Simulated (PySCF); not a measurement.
GeH4O2 (charge +1): geometry relaxation (part 1 of 4)

- system: GeH4O2, charge +1, multiplicity 2
- method: HF/3-21G, UHF (PySCF 2.14.0)

The atoms were displaced at random from an optimised geometry. The geometry is that of the parent species in another charge or spin state.

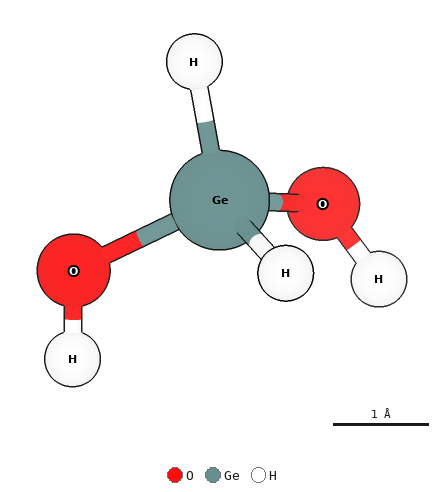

Fig. 1: The structure as given in the input (ball-and-stick view, seen at a tilt). Sticks mark near contacts. Bond lengths as drawn: Ge–H 1.51 to 1.55 Å, Ge–O 1.75 to 1.77 Å and H–O 0.93 to 0.99 Å.

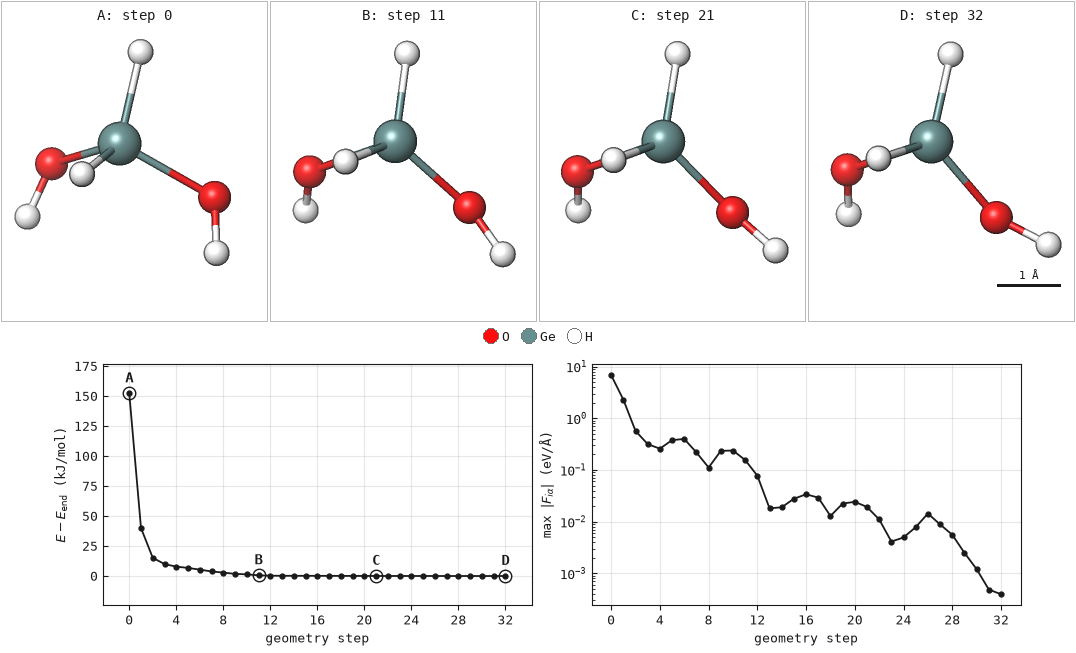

Fig. 2: Frames of the relaxation (ball-and-stick view, seen at a tilt) above the curves, on which the letters mark them (steps are counted from 0).

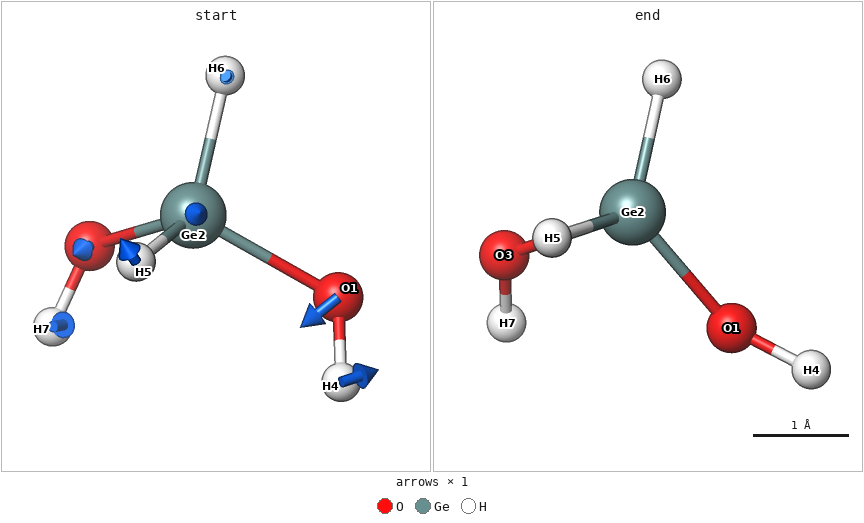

Fig. 3: Before (left) and after (right) the relaxation, at one scale (ball-and-stick view, seen at a tilt). The blue arrows give the displacements, at true length. The atom that moves furthest after the best rigid fit is O1 (0.52 Å). Largest moves by element: O 0.52 Å, H 0.48 Å, Ge 0.31 Å. Among the contacts that change: Ge2–O3 1.755 → 1.985 Å, O1–Ge2 1.768 → 1.679 Å, O3–H7 0.935 → 0.994 Å, Ge2–H5 1.546 → 1.505 Å. Among the angles that change: Ge2–O1–H4 114.4° → 146.1°, O1–Ge2–O3 110.2° → 92.9°, O3–Ge2–H5 111.0° → 97.9°. Over 32 geometry steps the energy falls by 152.2 kJ/mol. Largest force component: 6.8 eV/Å at the start, 0.0004 eV/Å at the end. (Atoms are counted from 1 in the order of the input.)

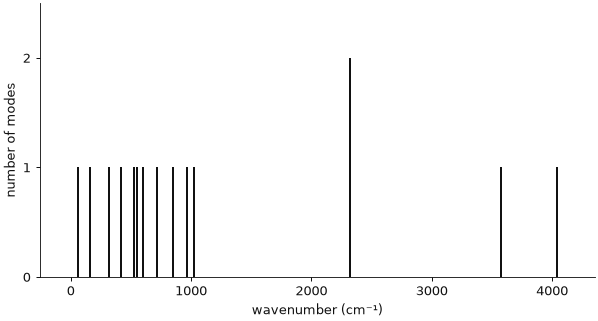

Fig. 4: Harmonic vibrational wavenumbers from the force constants; neighbouring modes closer than 18 cm⁻¹ are counted in one stick. 15 modes from 59 to 4039 cm⁻¹, none imaginary.

The input and output of the run follow.

Input (job.py):
```python
import numpy
from pyscf import gto, scf, symm
from pyscf.hessian import thermo
from pyscf.geomopt.geometric_solver import kernel as optimise

molecule = gto.Mole()
molecule.atom = '''
O       -1.476266      -0.405518      -0.148233
Ge       0.043726       0.366138       0.321903
O        1.331784      -0.823108       0.393527
H       -1.652828      -0.400262      -1.119095
H        0.351599       1.451348      -0.734635
H       -0.163764       0.888763       1.722736
H        1.652499      -1.150065      -0.421601
'''
molecule.verbose = 3
molecule.max_memory = 1860
molecule.basis = '3-21g'
molecule.charge = 1
molecule.spin = 1
molecule.build()

mf = scf.UHF(molecule)
mf.conv_tol = 1e-10
mf = mf.newton()
converged, mol_eq = optimise(mf, maxsteps=80)
print('converged:', converged)
print(mol_eq.tostring())

mf.reset(mol_eq)
molecule = mol_eq
mf.kernel()
etot = mf.e_tot
print('E = %.10f Eh' % etot)
hess = mf.Hessian().kernel()
modes = thermo.harmonic_analysis(molecule, hess)
print('frequencies (1/cm)', numpy.round(modes['freq_wavenumber'], 1))
symm.geom.TOLERANCE = 1e-3  # for the symmetry number
th = thermo.thermo(mf, modes['freq_au'], 298.15, 101325)
thermo.dump_thermo(molecule, th)
```

Run as:
```bash
OMP_NUM_THREADS=1 python job.py
```

What the program printed:
```
#|     Arguments passed to driver run_optimizer():      |#
customengine              <pyscf.geomopt.geometric_solver.PySCFEngine object>
maxiter                   80
----------------------------------------------------------
Custom engine selected.
Bonds will be generated from interatomic distances less than 1.20 times sum of covalent radii
21 internal coordinates being used (instead of 21 Cartesians)
Internal coordinate system (atoms numbered from 1):
Distance 1-2
Distance 1-4
Distance 2-3
Distance 2-5
Distance 2-6
Distance 3-7
Angle 2-1-4
Angle 1-2-3
Angle 1-2-5
Angle 1-2-6
Angle 3-2-5
Angle 3-2-6
Angle 5-2-6
Angle 2-3-7
Dihedral 4-1-2-3
Dihedral 4-1-2-5
Dihedral 4-1-2-6
Dihedral 1-2-3-7
Dihedral 5-2-3-7
Dihedral 6-2-3-7
Translation-X 1-7
Translation-Y 1-7
Translation-Z 1-7
Rotation-A 1-7
Rotation-B 1-7
Rotation-C 1-7
<class 'geometric.internal.Distance'> : 6
<class 'geometric.internal.Angle'> : 8
<class 'geometric.internal.Dihedral'> : 6
<class 'geometric.internal.TranslationX'> : 1
<class 'geometric.internal.TranslationY'> : 1
<class 'geometric.internal.TranslationZ'> : 1
<class 'geometric.internal.RotationA'> : 1
<class 'geometric.internal.RotationB'> : 1
<class 'geometric.internal.RotationC'> : 1
> ===== Optimization Info: ====
> Job type: Energy minimization
> Maximum number of optimization cycles: 80
> Initial / maximum trust radius (Angstrom): 0.100 / 0.300
> Convergence Criteria:
> Will converge when all 5 criteria are reached:
>  |Delta-E| < 1.00e-06
>  RMS-Grad  < 3.00e-04
>  Max-Grad  < 4.50e-04
>  RMS-Disp  < 1.20e-03
>  Max-Disp  < 1.80e-03
> === End Optimization Info ===

Geometry optimization cycle 1
Cartesian coordinates (Angstrom)
 Atom        New coordinates             dX        dY        dZ
   O  -1.476266  -0.405518  -0.148233    0.000000  0.000000  0.000000
  Ge   0.043726   0.366138   0.321903    0.000000  0.000000  0.000000
   O   1.331784  -0.823108   0.393527    0.000000  0.000000  0.000000
   H  -1.652828  -0.400262  -1.119095    0.000000  0.000000  0.000000
   H   0.351599   1.451348  -0.734635    0.000000  0.000000  0.000000
   H  -0.163764   0.888763   1.722736    0.000000 -0.000000  0.000000
   H   1.652499  -1.150065  -0.421601    0.000000  0.000000  0.000000

WARN: Mole.unit (angstrom) is changed to Bohr

WARN: HOMO -0.394402308381836 >= LUMO -0.394402308381836

converged SCF energy = -2216.23612447329  <S^2> = 0.75568138  2S+1 = 2.0056733
--------------- SecondOrderUHF_Scanner gradients ---------------
         x                y                z
0 O    -0.0432395852    -0.0046935337     0.0199575280
1 Ge     0.1327217158    -0.0901946867    -0.0138517464
2 O    -0.0366445311     0.0302599218    -0.0347776219
3 H     0.0103635534     0.0052652267    -0.0172694016
4 H    -0.0154302753     0.0136408709    -0.0025495633
5 H    -0.0106830187     0.0066223135    -0.0001592658
6 H    -0.0370878588     0.0390998874     0.0486500710
----------------------------------------------
cycle 1: E = -2216.23612447  dE = -2216.24  norm(grad) = 0.194918
Step    0 : Gradient = 7.367e-02/1.611e-01 (rms/max) Energy = -2216.2361244733
Hessian Eigenvalues: 2.30000e-02 2.30000e-02 5.00000e-02 ... 3.00487e-01 5.00864e-01 6.12220e-01

Geometry optimization cycle 2
Cartesian coordinates (Angstrom)
 Atom        New coordinates             dX        dY        dZ
   O  -1.469047  -0.399246  -0.177543    0.007219  0.006272 -0.029310
  Ge  -0.074612   0.474710   0.334762   -0.118338  0.108572  0.012859
   O   1.331479  -0.822583   0.335528   -0.000305  0.000525 -0.057999
   H  -1.723699  -0.464021  -1.113177   -0.070871 -0.063759  0.005918
   H   0.412225   1.483611  -0.695571    0.060626  0.032263  0.039064
   H  -0.165275   0.914606   1.765838   -0.001511  0.025843  0.043102
   H   1.775678  -1.259781  -0.435235    0.123179 -0.109716 -0.013634
converged SCF energy = -2216.27887701967  <S^2> = 0.75477984  2S+1 = 2.0047741
--------------- SecondOrderUHF_Scanner gradients ---------------
         x                y                z
0 O    -0.0244364155    -0.0050374396     0.0073988981
1 Ge     0.0446347031    -0.0257507214    -0.0027873211
2 O    -0.0114740962     0.0078576829     0.0059693772
3 H     0.0072659429     0.0035824704    -0.0073213876
4 H    -0.0074132291     0.0060364782    -0.0004188504
5 H    -0.0041894103     0.0061957599    -0.0011956643
6 H    -0.0043874949     0.0071157695    -0.0016450521
----------------------------------------------
cycle 2: E = -2216.27887702  dE = -0.0427525  norm(grad) = 0.0625314
Step    1 : Displace = 1.039e-01/1.655e-01 (rms/max) Trust = 1.000e-01 (=) Grad = 2.363e-02/5.161e-02 (rms/max) E (change) = -2216.2788770197 (-4.275e-02) Quality = 1.098
Hessian Eigenvalues: 2.29619e-02 2.30003e-02 5.00000e-02 ... 3.06556e-01 4.99880e-01 6.31246e-01

Geometry optimization cycle 3
Cartesian coordinates (Angstrom)
 Atom        New coordinates             dX        dY        dZ
   O  -1.425271  -0.391618  -0.205780    0.043775  0.007628 -0.028237
  Ge  -0.142013   0.565713   0.316361   -0.067401  0.091003 -0.018401
   O   1.297425  -0.780959   0.295961   -0.034054  0.041624 -0.039567
   H  -1.784877  -0.542534  -1.087110   -0.061178 -0.078513  0.026067
   H   0.500113   1.507362  -0.678844    0.087888  0.023751  0.016726
   H  -0.145375   0.860856   1.782788    0.019900 -0.053749  0.016949
   H   1.786748  -1.291525  -0.408773    0.011070 -0.031743  0.026462
converged SCF energy = -2216.28831757188  <S^2> = 0.75469854  2S+1 = 2.004693
--------------- SecondOrderUHF_Scanner gradients ---------------
         x                y                z
0 O    -0.0021602683     0.0000738992     0.0080989362
1 Ge     0.0042649260    -0.0099943370    -0.0061713700
2 O    -0.0110745740     0.0059827470     0.0077716689
3 H     0.0049893968     0.0021313719    -0.0033344918
4 H    -0.0001140150     0.0002899524     0.0002580884
5 H     0.0013775029     0.0007353729    -0.0004403784
6 H     0.0027170315     0.0007809936    -0.0061824533
----------------------------------------------
cycle 3: E = -2216.28831757  dE = -0.00944055  norm(grad) = 0.0231264
Step    2 : Displace = 8.013e-02/1.147e-01 (rms/max) Trust = 1.414e-01 (+) Grad = 8.741e-03/1.479e-02 (rms/max) E (change) = -2216.2883175719 (-9.441e-03) Quality = 1.224
Hessian Eigenvalues: 2.15254e-02 2.30010e-02 5.00000e-02 ... 3.12713e-01 4.99885e-01 6.36945e-01

Geometry optimization cycle 4
Cartesian coordinates (Angstrom)
 Atom        New coordinates             dX        dY        dZ
   O  -1.409288  -0.377041  -0.237421    0.015984  0.014577 -0.031642
  Ge  -0.148263   0.602612   0.304999   -0.006250  0.036899 -0.011362
   O   1.318761  -0.769622   0.273114    0.021336  0.011338 -0.022847
   H  -1.857936  -0.572570  -1.064090   -0.073059 -0.030035  0.023020
   H   0.523330   1.543276  -0.668978    0.023216  0.035914  0.009866
   H  -0.157258   0.835067   1.782982   -0.011883 -0.025790  0.000195
   H   1.817404  -1.334427  -0.376004    0.030656 -0.042903  0.032769
converged SCF energy = -2216.29031931686  <S^2> = 0.75463145  2S+1 = 2.0046261
--------------- SecondOrderUHF_Scanner gradients ---------------
         x                y                z
0 O    -0.0061547254    -0.0046558522     0.0013170128
1 Ge     0.0050473008     0.0043875562    -0.0002416852
2 O    -0.0058130347     0.0002531608     0.0040372469
3 H     0.0018679949     0.0000780848    -0.0015688928
4 H     0.0008785313    -0.0004279753    -0.0000718241
5 H     0.0013586539    -0.0004865971    -0.0000658506
6 H     0.0028152791     0.0008516228    -0.0034060070
----------------------------------------------
cycle 4: E = -2216.29031932  dE = -0.00200174  norm(grad) = 0.0136194
Step    3 : Displace = 4.992e-02/8.285e-02 (rms/max) Trust = 2.000e-01 (+) Grad = 5.148e-03/7.829e-03 (rms/max) E (change) = -2216.2903193169 (-2.002e-03) Quality = 1.291
Hessian Eigenvalues: 1.49718e-02 2.30401e-02 5.00000e-02 ... 3.65299e-01 4.99859e-01 6.30897e-01

Geometry optimization cycle 5
Cartesian coordinates (Angstrom)
 Atom        New coordinates             dX        dY        dZ
   O  -1.387287  -0.357212  -0.259990    0.022001  0.019829 -0.022569
  Ge  -0.149523   0.613457   0.294623   -0.001260  0.010845 -0.010376
   O   1.349212  -0.763168   0.251510    0.030451  0.006454 -0.021604
   H  -1.902221  -0.574354  -1.038253   -0.044285 -0.001784  0.025837
   H   0.513243   1.570593  -0.665835   -0.010086  0.027317  0.003143
   H  -0.179707   0.818321   1.776891   -0.022449 -0.016745 -0.006092
   H   1.843033  -1.380341  -0.344344    0.025629 -0.045914  0.031660
converged SCF energy = -2216.2911277432  <S^2> = 0.7545714  2S+1 = 2.0045662
--------------- SecondOrderUHF_Scanner gradients ---------------
         x                y                z
0 O     0.0030172112     0.0021083390     0.0042071091
1 Ge    -0.0039052408     0.0015980845    -0.0030601094
2 O    -0.0011732602    -0.0050269665     0.0006590137
3 H     0.0009617197     0.0000960221    -0.0008783842
4 H    -0.0002867180    -0.0004624460    -0.0002413025
5 H    -0.0002497376    -0.0006000219    -0.0000805101
6 H     0.0016360259     0.0022869888    -0.0006058166
----------------------------------------------
cycle 5: E = -2216.29112774  dE = -0.000808426  norm(grad) = 0.00981129
Step    4 : Displace = 3.983e-02/5.941e-02 (rms/max) Trust = 2.828e-01 (+) Grad = 3.708e-03/5.590e-03 (rms/max) E (change) = -2216.2911277432 (-8.084e-04) Quality = 1.182
Hessian Eigenvalues: 8.58618e-03 2.31077e-02 5.00000e-02 ... 4.41224e-01 4.99798e-01 6.35013e-01

Geometry optimization cycle 6
Cartesian coordinates (Angstrom)
 Atom        New coordinates             dX        dY        dZ
   O  -1.386067  -0.349874  -0.284102    0.001219  0.007338 -0.024112
  Ge  -0.148734   0.613453   0.290785    0.000789 -0.000004 -0.003837
   O   1.374712  -0.748203   0.239222    0.025500  0.014965 -0.012288
   H  -1.941051  -0.576364  -1.029557   -0.038830 -0.002010  0.008696
   H   0.510675   1.584121  -0.658157   -0.002568  0.013528  0.007678
   H  -0.179280   0.810486   1.774861    0.000428 -0.007836 -0.002029
   H   1.856494  -1.406323  -0.318451    0.013461 -0.025981  0.025893
converged SCF energy = -2216.29153783132  <S^2> = 0.75457848  2S+1 = 2.0045733
--------------- SecondOrderUHF_Scanner gradients ---------------
         x                y                z
0 O    -0.0012257038    -0.0003583747    -0.0000337124
1 Ge    -0.0007563642     0.0047152915     0.0001558977
2 O     0.0011866398    -0.0073681603    -0.0003819846
3 H     0.0004082688    -0.0003104250     0.0001383522
4 H    -0.0006580151    -0.0000163957    -0.0002228912
5 H    -0.0001705520     0.0002486527     0.0000099569
6 H     0.0012157264     0.0030894116     0.0003343814
----------------------------------------------
cycle 6: E = -2216.29153783  dE = -0.000410088  norm(grad) = 0.00960711
Step    5 : Displace = 2.698e-02/4.034e-02 (rms/max) Trust = 3.000e-01 (+) Grad = 3.631e-03/7.473e-03 (rms/max) E (change) = -2216.2915378313 (-4.101e-04) Quality = 1.457
Hessian Eigenvalues: 3.53482e-03 2.29772e-02 5.00000e-02 ... 4.99404e-01 5.47655e-01 6.41664e-01

Geometry optimization cycle 7
Cartesian coordinates (Angstrom)
 Atom        New coordinates             dX        dY        dZ
   O  -1.381614  -0.338558  -0.317358    0.004453  0.011316 -0.033256
  Ge  -0.150865   0.611281   0.282531   -0.002131 -0.002172 -0.008255
   O   1.405940  -0.712993   0.215964    0.031228  0.035210 -0.023258
   H  -1.988002  -0.579564  -1.014634   -0.046951 -0.003201  0.014924
   H   0.510854   1.598027  -0.648621    0.000178  0.013906  0.009536
   H  -0.172585   0.788504   1.769862    0.006694 -0.021981 -0.005000
   H   1.863023  -1.439401  -0.273143    0.006529 -0.033079  0.045308
converged SCF energy = -2216.29207900744  <S^2> = 0.75462045  2S+1 = 2.0046151
```

Run time: the PySCF run behind this (7 atoms in its input) took 34 s of wall time on one thread of Arm Neoverse V2. The host was shared, so the time is rough.
